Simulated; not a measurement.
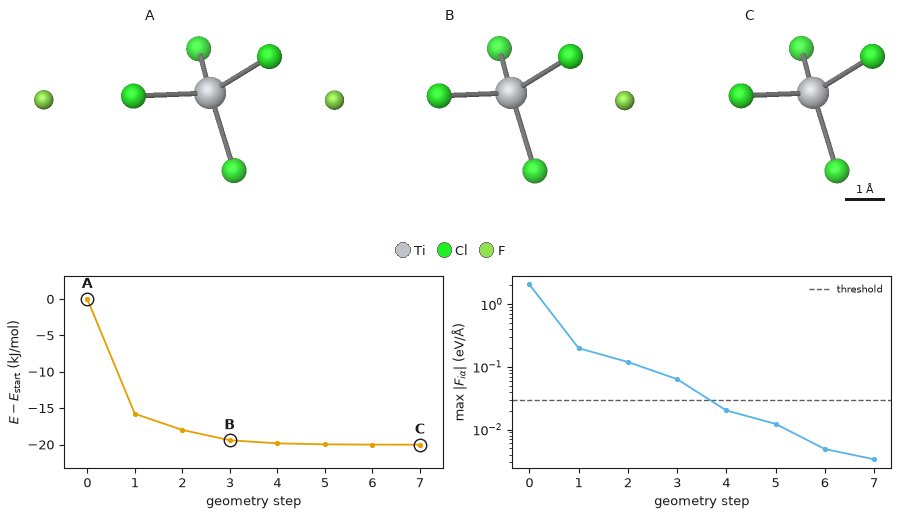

Frames of a relaxation of TiCl₄F (multiplicity 2), marked on the history of the run. Style: ball-and-stick. Shown at a tilt.

The run was meant to prepare an end point of a later path (reaction) calculation, from a guessed geometry; whether the relaxed structure still is that end point isn't judged here.

Theory: UHF/def2-SVP. (collinear spin; force threshold 0.03 eV/Å; at most 50 steps)

Q: Describe the path.

A: The largest move after the best rigid fit is that of the F atom, 0.58 Å. Largest moves by element: F 0.58 Å, Cl 0.23 Å, Ti 0.09 Å. Near-neighbour distances that change, for instance: Cl–Ti 2.311 → 2.170 Å, Cl–Ti 2.160 → 2.168 Å. The energy falls by 20.0 kJ/mol in 7 geometry steps. Largest force component: 2.1 eV/Å at the start, 0.0034 eV/Å at the end. From step 0 to 3: the F atom moves most (0.28 Å), energy −19.4 kJ/mol. From step 3 to 7: the F atom moves most (0.30 Å), energy −0.61 kJ/mol.

Limits of the set-up: the start holds two separate molecules, 2.7 Å apart at their closest, whose relative position is a soft coordinate and is computed without a dispersion correction; Hartree-Fock leaves out electron correlation.

Time and hardware: the run behind this (6 atoms in its input) took 74 s (wall time) on 4 threads of Arm Neoverse V1, with a peak memory of 0.73 GiB. The command was `dft run input.yaml --threads 4 --pin off --max-ram 5120MiB --backend cpu --events-out ev --progress --plain --runs-dir out`. The host was shared, and the program was a development build.
